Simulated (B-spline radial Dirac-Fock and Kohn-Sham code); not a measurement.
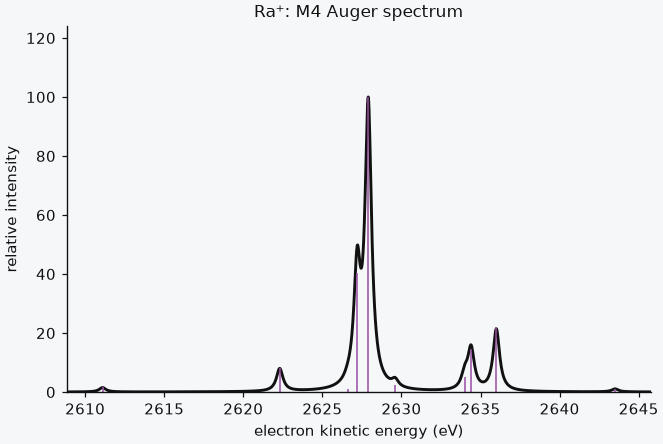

The Auger multiplet of an M4 hole with both final holes in N67, broadened by 0.50 eV full width. Kinetic energies count from the vacuum level; very weak lines are left out. Lines are named by their largest jj component, which in light atoms can differ from the customary names. Species: the ion Ra⁺ in the configuration [Rn] 7p1, which is not the ground configuration. Level of theory: Dirac–Fock ΔSCF energies in intermediate coupling of the two holes, Coulomb rates, valence shells as spectators; calculated with a radial B-spline solver.

Q: Which line is strongest?

A: M4-N6N7 J=6 at 2.628 keV, 51 % of the multiplet.

Q: How wide is the M4 level from this decay?

A: 0.864 eV from this multiplet.
